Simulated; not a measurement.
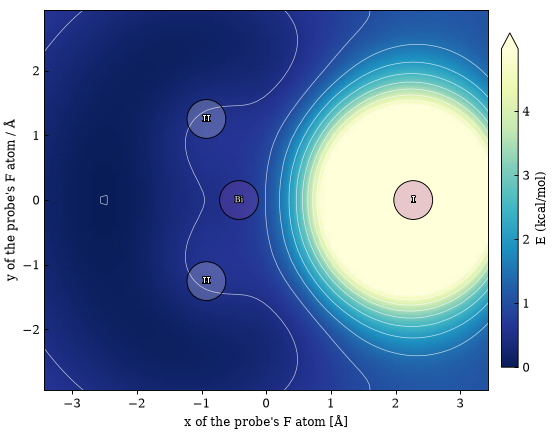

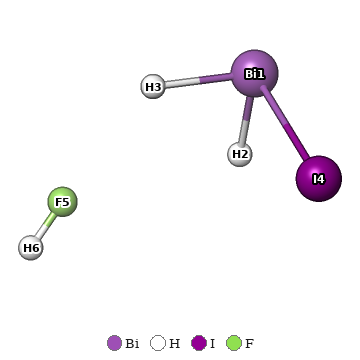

Energy landscape of BiH₂I with the probe HF. The probe is moved over a plane parallel to the molecule's main plane, 2.64 Å above it. The first coordinate is: x of the probe's F atom; the second: y of the probe's F atom. Nothing is relaxed (molecule and probe rigid, the probe upright with F nearest the plane). Grid: 15 × 13 points; 105 points were computed and 90 follow by symmetry. Points are written as (first, second). Energies are in kcal/mol, from the lowest grid point. Level of theory: RHF-MP2, frozen core/def2-SVPD.

The picture shows a smooth colour map with a few white contour lines, labelled circles for the molecule's atoms, projected on the plane, one colour for all values above the top of the scale. Between grid points the surface is interpolated. The second picture is the structure at the lowest point.

Q: Summarise what can be read from the map.

A: The lowest grid point is at (−2.45 Å, 0.00 Å). It is the only kind of minimum in the scanned range. The highest grid point, (2.45 Å, 0.00 Å), lies 15.6 kcal/mol above the lowest. Fitted over the points near the minimum, the curvatures are about 0.007 and 0.035 eV/Å² along the soft and the stiff direction.

The values on the grid:

| y of the probe's F atom ↓, x of the probe's F atom → | −3.43 | −2.94 | −2.45 | −1.96 | −1.47 | −0.98 | −0.49 | 0.00 | 0.49 | 0.98 | 1.47 | 1.96 | 2.45 | 2.94 | 3.43 |
| --- | --- | --- | --- | --- | --- | --- | --- | --- | --- | --- | --- | --- | --- | --- | --- |
| 2.94 | 0.6 | 0.5 | 0.4 | 0.3 | 0.2 | 0.2 | 0.3 | 0.4 | 0.6 | 0.8 | 1.0 | 1.1 | 1.2 | 1.1 | 1.1 |
| 2.45 | 0.5 | 0.4 | 0.2 | 0.2 | 0.1 | 0.1 | 0.2 | 0.3 | 0.5 | 0.8 | 1.1 | 1.4 | 1.4 | 1.3 | 1.1 |
| 1.96 | 0.4 | 0.3 | 0.1 | 0.1 | 0.1 | 0.2 | 0.3 | 0.4 | 0.6 | 1.2 | 1.9 | 2.4 | 2.4 | 2.0 | 1.4 |
| 1.47 | 0.3 | 0.2 | 0.1 | 0.1 | 0.3 | 0.5 | 0.5 | 0.6 | 1.1 | 2.1 | 3.6 | 4.8 | 4.8 | 3.7 | 2.3 |
| 0.98 | 0.3 | 0.1 | 0.0 | 0.1 | 0.4 | 0.6 | 0.6 | 0.8 | 1.7 | 3.8 | 6.7 | 9.0 | 9.0 | 6.7 | 3.7 |
| 0.49 | 0.2 | 0.1 | 0.0 | 0.1 | 0.4 | 0.5 | 0.6 | 1.0 | 2.4 | 5.5 | 9.9 | 13.5 | 13.5 | 9.9 | 5.3 |
| 0.00 | 0.2 | 0.1 | 0.0 | 0.1 | 0.3 | 0.5 | 0.6 | 1.0 | 2.6 | 6.2 | 11.4 | 15.6 | 15.6 | 11.4 | 6.0 |
| −0.49 | 0.2 | 0.1 | 0.0 | 0.1 | 0.4 | 0.5 | 0.6 | 1.0 | 2.4 | 5.5 | 9.9 | 13.5 | 13.5 | 9.9 | 5.3 |
| −0.98 | 0.3 | 0.1 | 0.0 | 0.1 | 0.4 | 0.6 | 0.6 | 0.8 | 1.7 | 3.8 | 6.7 | 9.0 | 9.0 | 6.7 | 3.7 |
| −1.47 | 0.3 | 0.2 | 0.1 | 0.1 | 0.3 | 0.5 | 0.5 | 0.6 | 1.1 | 2.1 | 3.6 | 4.8 | 4.8 | 3.7 | 2.3 |
| −1.96 | 0.4 | 0.3 | 0.1 | 0.1 | 0.1 | 0.2 | 0.3 | 0.4 | 0.6 | 1.2 | 1.9 | 2.4 | 2.4 | 2.0 | 1.4 |
| −2.45 | 0.5 | 0.4 | 0.2 | 0.2 | 0.1 | 0.1 | 0.2 | 0.3 | 0.5 | 0.8 | 1.1 | 1.4 | 1.4 | 1.3 | 1.1 |
| −2.94 | 0.6 | 0.5 | 0.4 | 0.3 | 0.2 | 0.2 | 0.3 | 0.4 | 0.6 | 0.8 | 1.0 | 1.1 | 1.2 | 1.1 | 1.1 |

Each point was launched as `dft run input.yaml --threads 1 --pin off --max-ram 2560MiB --backend cpu --events-out ev --progress --plain --runs-dir out`. The whole map (105 points run) took 28 min on 1 thread of Arm Neoverse N1 (shared host).
